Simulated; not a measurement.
# States layer by layer in BaZrO₃ (001), BaO faces, 5 units

The density of states of BaZrO₃ (001), BaO faces, 5 units, projected onto the atoms of each layer (PBE, 6 × 6 k-points in the plane). Symbols along the top name the layers, the dashed line is the valence edge. The brightest or darkest 1 % of values share one colour.

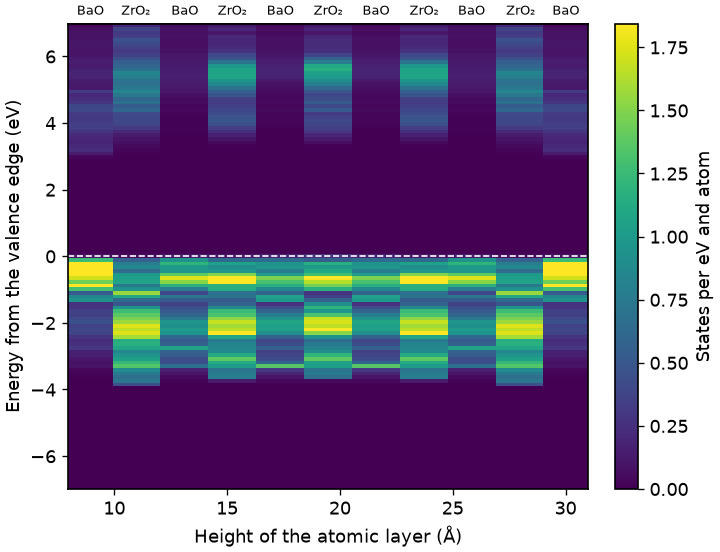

On this mesh of k-points the gap is 2.92 eV, and no layer has states in it. In the top 1 eV of the valence band the BaO layers at 8.9 and 30.0 Å have the most states per atom (1.76 per eV), in the lowest 1 eV of the conduction band the BaO layers at 8.9 and 30.0 Å (0.20).

Values given without a source come from calculations.

Run time: 5.1 min on 4 threads of Arm Neoverse V1, shared host (relaxation of atoms and DOS, PBE, Ba6Zr5O16, 27 atoms, k-mesh 6×6×1, cutoff 420 eV).
